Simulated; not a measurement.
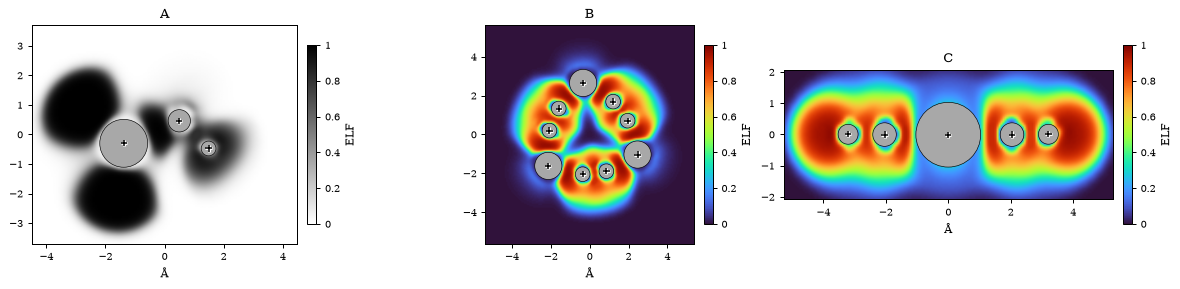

The electron localisation function of 3 systems, each on a plane through atoms (crosses mark nuclei in the plane; grey discs cover the cores).

The calculation used RKS PBE0-D4/def2-TZVP.

System 1: C₂CdN₂ (Cd(CN)2), a plane that holds the molecular axis. Geometry: r2SCAN-D4/def2-SVP; core potentials replace the inner electrons of Cd.

```xyz
5

Cd    0.0066    0.0024    0.0000
C     0.0073    0.0127    2.0409
N     0.0013    0.0166    3.2074
C    -0.0012   -0.0103   -2.0410
N    -0.0141   -0.0215   -3.2073
```

System 2: CH₂AlF₃ (AlH2(CF3)), the plane of atoms Al1, C4 and F7. Geometry: PBE-D4/def2-SVP.

```xyz
7

Al    0.5846    1.0134    0.0147
H     2.1763    0.9380   -0.0051
H    -0.2614    2.3618   -0.0571
C    -0.4332   -0.7409    0.0410
F     0.1972   -1.7462    0.7121
F    -0.5713   -1.1678   -1.2611
F    -1.6922   -0.6583    0.5555
```

System 3: C₆F₆Si₃, the plane of atoms C10, Si11 and C14. Geometry: r2SCAN-D4/def2-SVP.

```yaml
atoms:
  - { symbol: F, position_ang: [-2.5366, -1.0494, 2.6855] }
  - { symbol: Si, position_ang: [-1.6899, -1.5157, 1.4078] }
  - { symbol: F, position_ang: [-2.0385, -3.0539, 1.1260] }
  - { symbol: C, position_ang: [0.0929, -1.2600, 1.6485] }
  - { symbol: C, position_ang: [1.2297, -0.8270, 1.4558] }
  - { symbol: Si, position_ang: [2.5805, 0.1103, 0.6821] }
  - { symbol: F, position_ang: [3.2443, 1.1516, 1.7031] }
  - { symbol: F, position_ang: [3.7418, -0.8529, 0.1433] }
  - { symbol: C, position_ang: [1.7168, 0.9530, -0.6765] }
  - { symbol: C, position_ang: [0.7929, 1.2970, -1.4147] }
  - { symbol: Si, position_ang: [-0.8905, 1.4054, -2.0900] }
  - { symbol: F, position_ang: [-1.4540, 2.9047, -2.0473] }
  - { symbol: F, position_ang: [-0.9569, 0.9019, -3.6095] }
  - { symbol: C, position_ang: [-1.8099, 0.3062, -0.9727] }
  - { symbol: C, position_ang: [-2.0226, -0.4710, -0.0413] }
```

> Match each panel to its system.

Panel A is system 2, CH₂AlF₃: the plane holds Al, C and F. C–F (1.36 Å): the ELF peaks at about 0.80 between the atoms, as expected for a polar covalent bond. Panel B is system 3, C₆F₆Si₃: the plane holds Si and C. C–C (1.23 Å): the ELF peaks at about 0.90 between the atoms: a short, multiple covalent bond. Panel C is system 1, C₂CdN₂: the plane holds Cd, C and N. C–N (1.17 Å): the ELF peaks at about 0.90 between the atoms: a multiple bond.

Cost: 3 timed runs behind this (PBE0-D4/def2-TZVP single point; inputs of 5 to 15 atoms) took 1.2 to 29 s of wall time each, on 4 threads of various Arm Neoverse and Intel Xeon processors. Launch command of the longest: `dft run in.yaml --threads 4 --pin off --events-out ev --progress --plain --max-ram 6963MiB`. The hosts were shared, so the times are rough. The program was a development build.
